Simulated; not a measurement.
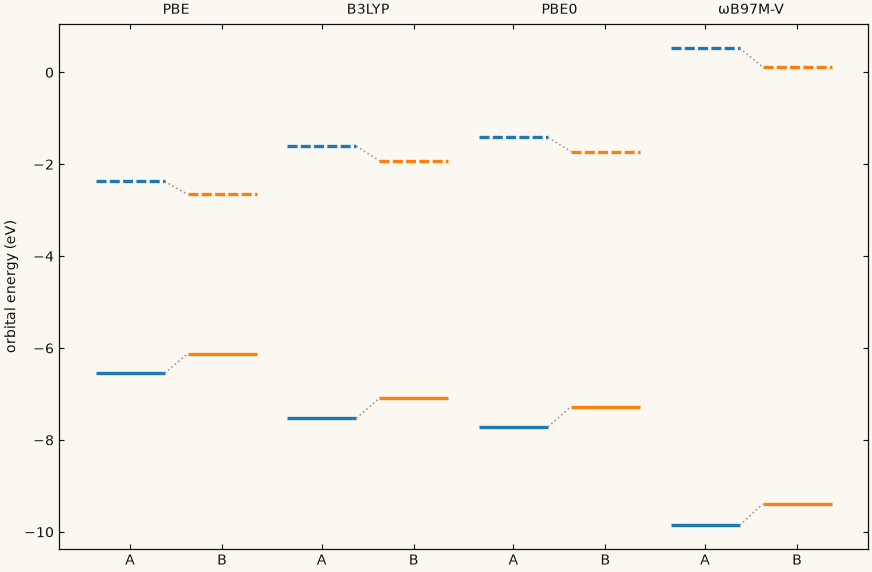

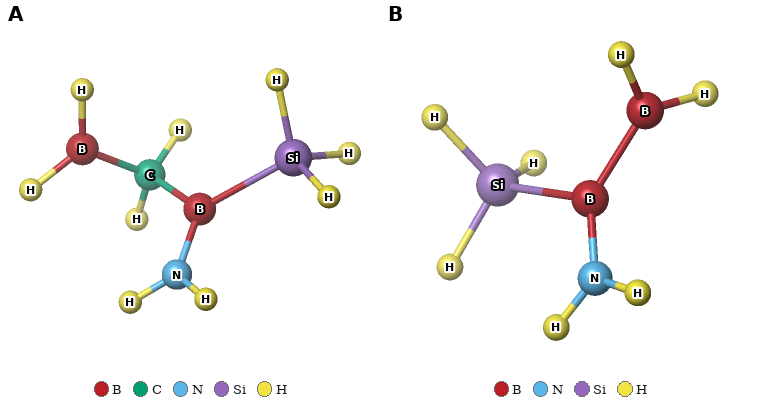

One change: A, CH₉B₂NSi (SMILES BCB(N)[SiH3]), becomes B, B₂SiNH₇ (SMILES BB(N)[SiH3]). CH₄B (bound through C) on B is replaced by BH₂. HOMO (solid) and LUMO (dashed) computed in def2-TZVPP at PBE0-D4/def2-TZVP geometries, both minima by their frequencies, gas phase. Empty levels above zero depend strongly on the basis.

### What does the change do to HOMO and LUMO?

PBE: the HOMO rises by 0.43 eV, the LUMO falls by 0.28 eV, and the separation goes from 4.18 to 3.47 eV. B3LYP: the HOMO rises by 0.43 eV, the LUMO falls by 0.32 eV, and the separation goes from 5.92 to 5.17 eV. PBE0: the HOMO rises by 0.44 eV, the LUMO falls by 0.31 eV, and the separation goes from 6.30 to 5.55 eV. ωB97M-V: the HOMO rises by 0.46 eV, the LUMO falls by 0.41 eV, and the separation goes from 10.39 to 9.51 eV.

### Do the functionals agree on the effect?

They agree on the direction for both levels; the HOMO shift lies between 0.43 and 0.46 eV and the LUMO shift between −0.41 and −0.28 eV, while the separations themselves differ by up to 6.2 eV between functionals.

Caveats: one conformer of each flexible molecule.
